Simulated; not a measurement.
Consider Cu(111) monolayer.

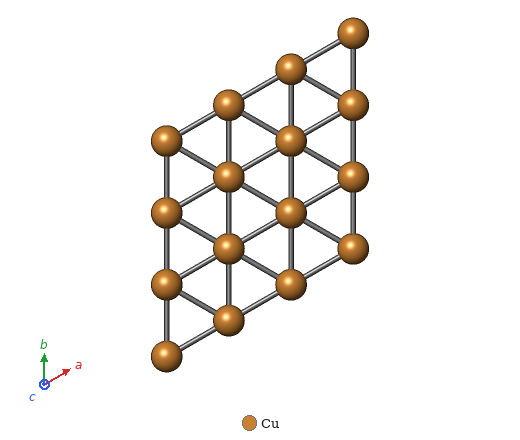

The structure (copper orange). 4×4×1 cells are drawn.

The cell holds 1 atom: 1 Cu. Cell: a = 2.553 Å, b = 2.553 Å, c = 18.000 Å, α = 90.0°, β = 90.0°, γ = 60.0°. Vacuum lies along c.

```xyz
1
Lattice="2.5527 0.0000 0.0000 1.2763 2.2107 0.0000 0.0000 0.0000 18.0000" Properties=species:S:1:pos:R:3
Cu    2.5527    1.4738    9.0000
```

Level of theory: plane-wave DFT, PBE, built-in PAW. Run with metal Cu, face 111, setting 1 layer.

Running mean over 2.084 Å of the planar mean; the ramp of the sawtooth is left out.

What does the calculation give for the electron's electrostatic potential energy less the Fermi level against z?

In the vacuum the potential turns flat, and its height over the Fermi level, 4.96 eV, is the work function of the face beside that plateau.

The electron's electrostatic potential energy less the Fermi level by z:

```
z (Å)  electron's electrostatic potential energy less the Fermi level (eV)
    3                                                                 4.96
    4                                                                 4.95
    5                                                                 4.95
    6                                                                 4.92
    7                                                                 4.38
    8                                                                -2.27
    9                                                                -7.77
   10                                                                -2.27
   11                                                                 4.38
   12                                                                 4.92
   13                                                                 4.95
   14                                                                 4.95
   15                                                                 4.96
```

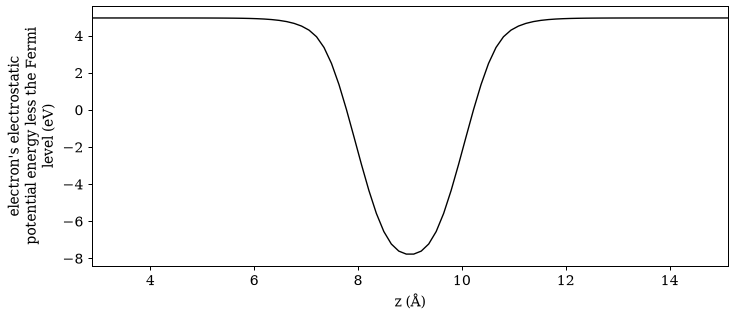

Electron's electrostatic potential energy less the Fermi level against z.

Wall times in the study that this comes from, which may hold more runs than are used here (SCF, PBE, Cu, k-mesh 18×18×1, cutoff 420 eV), all on 2 threads of Arm Neoverse N1, shared host:

| atoms | runs | wall time |
| --- | --- | --- |
| 1 | 1 | 7.3 s |
| 2 | 1 | 12 s |
| 3 | 1 | 19 s |
| 4 | 1 | 32 s |
| 5 | 1 | 48 s |
| 6 | 1 | 63 s |
| 8 | 1 | 1.8 min |
| 10 | 1 | 2.6 min |
| 13 | 1 | 4.4 min |
| 7 | 3 | 60 to 97 s each |

[Logs are printed without paths, hosts, clocks, repeated set-up lines and the standing remarks that a program may print on its own settings, such as how far it seeks lower states.]

[Hosts, paths, dates, database ids (printed as entryN), source tags and the programs' standing remarks are cut or masked in the printed files.]

[Maps of the electrostatic potential energy from the program leave out the sawtooth potential of an applied field or a dipole correction, so their vacuum need not be flat; planar profiles and work functions include it.]
